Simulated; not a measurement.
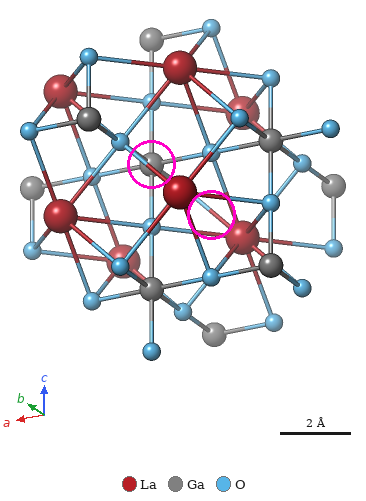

Perfect LaGaO$_{3}$. A ball-and-stick model of the atoms within 5.2 Å of one point, in a slice 5.0 Å thick across the line of sight, seen from a free direction.

Theory: DFT, PBEsol, PAW, plane waves. Settings: plane-wave cutoff 420 eV; k-point mesh 1 × 1 × 1; mesh shifted by (0.25, 0.25, 0.25); no spin polarisation. Fermi-Dirac smearing of 0.01 eV. A uniform background neutralises the charged cell. The axes drawn are those of the host's conventional cell.

A gallium atom is replaced by lithium and an extra gallium atom is put between the host's atoms (an interstitial), the two sites 2.7 Å apart at the ringed places, in charge state +1. The supercell has 40 sites, and the atoms are relaxed at the host's cell.

### Predict the relaxed surroundings of the defect.

In the host the Ga atom has 6 O at 1.93 Å; the Li atom ends with 3 O at 1.74 to 1.82 Å. The Ga atom starts at a place that has, in the undisturbed host, about 4 O at 1.93 to 1.94 Å, 2 La at 1.93 Å around it and ends with 4 O at 1.77 to 2.00 Å. Of the host's atoms, an oxygen atom moves furthest from its site, by 1.05 Å. The Li atom itself moves about 0.87 Å from where it was put, the exact value depending on how a shift of the host is counted. The Ga atom itself moves about 1.50 Å from where it was put, the exact value depending on how a shift of the host is counted.

The relaxed defect, seen from the same direction:

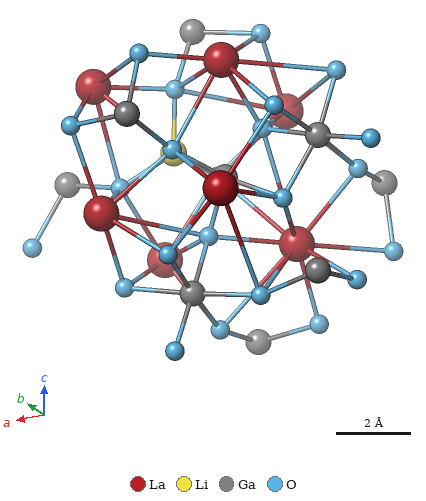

Limits of the set-up: the periodic images lie only 7.7 Å apart, so the values are limited by the cell's size; the cell is charged, on a uniform background, and energies carry no finite-size correction.

A run of the calculation behind this (41 atoms in its input, 3 SCF iterations) took 83 s (wall time) on 8 threads of Intel Xeon Platinum 8259CL. Launch command: `dft run in.yaml --threads 8 --pin off --max-ram 13300MiB --runs-dir r --events-out ev --progress --plain`. The machine was shared with other jobs. The program was a development build.
